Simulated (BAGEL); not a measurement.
**C2F4O (trifluoroacetyl fluoride) at B3LYP/6-31G(d) (density fitting with cc-pvqz-jkfit, spherical functions)**

What is the energy change on altering one bond length of C2F4O (trifluoroacetyl fluoride) at B3LYP/6-31G* (density fitting with cc-pvqz-jkfit, spherical functions)? 

The results are computed with BAGEL 1.2.2.

2 further runs of the same task are left out: 2 set aside as unsound or not needed.

### Step 1. Starting point

C2F4O has 7 atoms, charge 0, and is taken as a singlet. SMILES: `O=C(F)C(F)(F)F`. The coordinates come from a PBE0-D4/def2-TZVP relaxation.

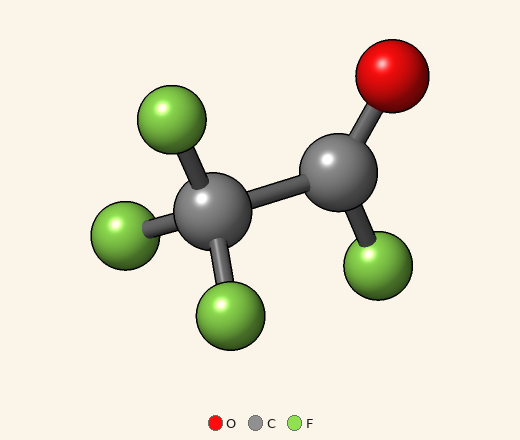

Viewed from a chosen angle; oxygen red, carbon grey, fluorine green.

### Step 2. A single-point energy at B3LYP/6-31G(d) (density fitting with cc-pvqz-jkfit, spherical functions)

File input.json:

```json
{ "bagel" : [

{
  "title" : "molecule",
  "basis" : "6-31gs.json",
  "df_basis" : "cc-pvqz-jkfit",
  "angstrom" : "true",
  "geometry" : [
    { "atom" : "O", "xyz" : [    1.061180,   -1.396170,    0.701140 ] },
    { "atom" : "C", "xyz" : [    0.088980,   -0.798110,    0.435150 ] },
    { "atom" : "F", "xyz" : [   -1.136840,   -1.201010,    0.739860 ] },
    { "atom" : "C", "xyz" : [    0.018150,    0.551850,   -0.306440 ] },
    { "atom" : "F", "xyz" : [   -0.697880,    0.418270,   -1.418740 ] },
    { "atom" : "F", "xyz" : [   -0.564330,    1.461580,    0.468830 ] },
    { "atom" : "F", "xyz" : [    1.230750,    0.963590,   -0.619810 ] }
  ]
},
{ "title" : "ks", "xc_func" : "b3lyp" },
{ "title" : "print", "file" : "orbitals.molden", "orbitals" : "true" }

]}
```

The basis set 6-31G* is read from a file made from the Basis Set Exchange's data (not shown).

Launch:

```bash
$ BAGEL_NUM_THREADS=1 BAGEL input.json > input.out
```

Standard output:

```text
* using 1 threads per process

  ===============================================================
  ===============================================================

  *** Geometry ***

  { "atom" : "O", "xyz" : [      2.005340,     -2.638379,      1.324963 ] },
  { "atom" : "C", "xyz" : [      0.168148,     -1.508209,      0.822314 ] },
  { "atom" : "F", "xyz" : [     -2.148316,     -2.269580,      1.398133 ] },
  { "atom" : "C", "xyz" : [      0.034299,      1.042845,     -0.579088 ] },
  { "atom" : "F", "xyz" : [     -1.318802,      0.790416,     -2.681030 ] },
  { "atom" : "F", "xyz" : [     -1.066429,      2.761986,      0.885960 ] },
  { "atom" : "F", "xyz" : [      2.325780,      1.820921,     -1.171271 ] },

  Number of auxiliary basis functions:      742

  Since a DF basis is specified, we compute 2- and 3-index integrals:
    o Being stored without compression. Storage requirement is 0.057 GB

  Number of basis functions:       98
  Number of electrons      :       56

    * METHOD: MOLECULE                             0.78

  *** Kohn-Sham DFT ***

    * Removing 14245 points whose weight is below 1.00e-10
    * Grid points: 90097

  === Nuclear Repulsion ===
   336.9822695523

       - DIIS with orbital gradients will be used.

  === KS iteration (b3lyp / 6-31gs.json) ===
      0       -501.47710497          0.13262655           0.75
      1       -341.32850412          0.19703286           0.67
      2       -421.77359832          0.17620799           0.85
      3       -519.79858791          0.14771895           0.70
      4       -547.43757749          0.07051621           0.69
      5       -548.77573138          0.05442266           0.65
      6       -550.60694585          0.01748228           0.69
      7       -550.70049260          0.01205581           0.70
      8       -550.75574843          0.00582792           0.67
      9       -550.78075728          0.00097756           0.65
     10       -550.78115468          0.00049341           0.67
     11       -550.78126081          0.00012414           0.65
     12       -550.78127023          0.00002408           0.63
     13       -550.78127046          0.00001614           0.62
     14       -550.78127060          0.00000129           0.67
     15       -550.78127060          0.00000055           0.66
     16       -550.78127060          0.00000015           0.66
     17       -550.78127060          0.00000006           0.64
     18       -550.78127060          0.00000002           0.63
     19       -550.78127060          0.00000001           0.66
    * SCF iteration converged.

    * Permanent dipole moment:
           (    0.250241,    -0.187475,     0.087425) a.u.

    * METHOD: KS                                  14.39

    * METHOD: PRINT                                0.05

  ===============================================================
```

It took 16 s on 1 thread of AMD EPYC 7R43 (Zen 3), shared host; peak memory 0.46 GiB.

### Step 3. The distorted shape

File calc.json:

```json
{ "bagel": [

{
  "title": "molecule",
  "basis": "6-31gs.json",
  "df_basis": "cc-pvqz-jkfit",
  "angstrom": true,
  "geometry": [
    { "atom": "O", "xyz": [    0.697396,   -1.519693,    0.795152 ] },
    { "atom": "C", "xyz": [   -0.274804,   -0.921633,    0.529162 ] },
    { "atom": "F", "xyz": [   -1.500624,   -1.324533,    0.833872 ] },
    { "atom": "C", "xyz": [   -0.345634,    0.428327,   -0.212428 ] },
    { "atom": "F", "xyz": [   -1.061664,    0.294747,   -1.324728 ] },
    { "atom": "F", "xyz": [   -0.928114,    1.338057,    0.562842 ] },
    { "atom": "F", "xyz": [    1.230750,    0.963590,   -0.619810 ] }
  ]
},
{
  "title": "ks",
  "xc_func": "b3lyp"
},
{
  "title": "print",
  "file": "orbitals.molden",
  "orbitals": true
}

]}
```

The basis set 6-31G* is read from a file made from the Basis Set Exchange's data (not shown).

Launch:

```bash
$ BAGEL_NUM_THREADS=1 BAGEL calc.json > calc.out
```

Standard output:

```text
* using 1 threads per process

  ===============================================================
  ===============================================================

  *** Geometry ***

  { "atom" : "O", "xyz" : [      1.317887,     -2.871804,      1.502620 ] },
  { "atom" : "C", "xyz" : [     -0.519304,     -1.741634,      0.999971 ] },
  { "atom" : "F", "xyz" : [     -2.835768,     -2.503005,      1.575790 ] },
  { "atom" : "C", "xyz" : [     -0.653154,      0.809421,     -0.401431 ] },
  { "atom" : "F", "xyz" : [     -2.006254,      0.556991,     -2.503373 ] },
  { "atom" : "F", "xyz" : [     -1.753881,      2.528561,      1.063617 ] },
  { "atom" : "F", "xyz" : [      2.325780,      1.820921,     -1.171271 ] },

  Number of auxiliary basis functions:      742

  Since a DF basis is specified, we compute 2- and 3-index integrals:
    o Being stored without compression. Storage requirement is 0.057 GB

  Number of basis functions:       98
  Number of electrons      :       56

    * METHOD: MOLECULE                             0.77

  *** Kohn-Sham DFT ***

    * Removing 13695 points whose weight is below 1.00e-10
    * Grid points: 90647

  === Nuclear Repulsion ===
   323.0890740493

       - DIIS with orbital gradients will be used.

  === KS iteration (b3lyp / 6-31gs.json) ===
      0       -502.56653763          0.13140025           0.96
      1       -371.42202351          0.23098118           0.68
      2       -438.48394905          0.18855099           0.53
      3       -519.57046543          0.17971728           0.70
      4       -546.74902032          0.07586608           0.71
      5       -550.09975755          0.03191909           0.67
      6       -550.42176407          0.02194749           0.67
      7       -550.71501971          0.00406426           0.68
      8       -550.72037015          0.00297576           0.68
      9       -550.72565583          0.00080395           0.62
     10       -550.72605724          0.00012734           0.65
     11       -550.72606307          0.00008878           0.70
     12       -550.72606764          0.00002792           0.66
     13       -550.72606804          0.00000980           0.70
     14       -550.72606809          0.00000533           0.69
     15       -550.72606810          0.00000296           0.63
     16       -550.72606811          0.00000116           0.63
     17       -550.72606811          0.00000051           0.60
     18       -550.72606811          0.00000027           0.58
     19       -550.72606811          0.00000018           0.62
     20       -550.72606811          0.00000005           0.57
     21       -550.72606811          0.00000004           0.58
     22       -550.72606811          0.00000002           0.58
     23       -550.72606811          0.00000001           0.58
     24       -550.72606811          0.00000000           0.59
    * SCF iteration converged.

    * Permanent dipole moment:
           (    0.798792,     0.016853,    -0.064389) a.u.

    * METHOD: KS                                  17.18

    * METHOD: PRINT                                0.05

  ===============================================================
```

Wall time 19 s (1 thread of AMD EPYC 7R43 (Zen 3), shared host); peak memory 0.47 GiB.

### Step 4. Results

Level: B3LYP/6-31G* (density fitting with cc-pvqz-jkfit, spherical functions).

| quantity | value |
| --- | --- |
| first shape: total energy | -550.78127 Eh |
| first shape: dipole moment | 0.83 D |
| first shape: HOMO energy | -9.31 eV |
| first shape: LUMO energy | -1.58 eV |
| first shape: HOMO–LUMO gap | 7.74 eV |
| distorted shape: total energy | -550.72607 Eh |
| distorted shape: dipole moment | 2.04 D |
| distorted shape: HOMO energy | -9.60 eV |
| distorted shape: LUMO energy | -1.96 eV |
| distorted shape: HOMO–LUMO gap | 7.65 eV |
| energy change with the C4–F7 bond stretched from 1.318 to 1.714 Å | 1.502 eV |

What this shows: With the C4–F7 bond stretched from 1.318 to 1.714 Å the energy rises by 1.50 eV (145 kJ/mol). The first shape isn't relaxed at this level, so the change isn't measured from a minimum.
